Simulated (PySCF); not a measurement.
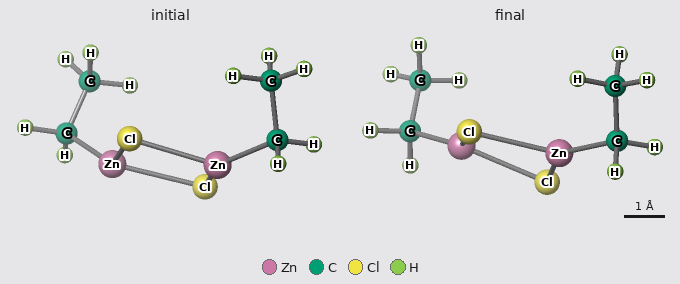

The structure of C₄H₁₀Cl₂Zn₂ before (left) and after (right) a relaxation, at one scale.

The picture is a ball-and-stick view, seen from a free direction.

The start comes from GFN2-xTB. Its atoms were then displaced at random by about 0.03 Å.

Level of theory: PBE0-D3(BJ)/def2-SVP geometry optimisation, gas phase in PySCF 2.14.0, density-fitted response routines. 

**What changed between the two?**

After 12 geometry steps the energy has fallen by 58.4 kJ/mol. An H atom moves most after the best rigid fit: 0.68 Å. Largest moves by element: H 0.68 Å, Zn 0.52 Å, C 0.43 Å, Cl 0.21 Å. Near-neighbour distances that change, for instance: C–Zn 2.056 → 1.962 Å, Cl–Zn 2.385 → 2.321 Å, Cl–Zn 2.421 → 2.362 Å, C–H 1.049 → 1.103 Å. Among the angles between lasting bonds that change: Zn–C–H 118.1° → 107.3°, Zn–Cl–Zn 96.7° → 87.7°, Zn–C–C 105.5° → 114.3°. Cost: 4.4 min on 2 threads of Intel(R) Xeon(R) Platinum 8259CL CPU @ 2.50GHz (shared host).
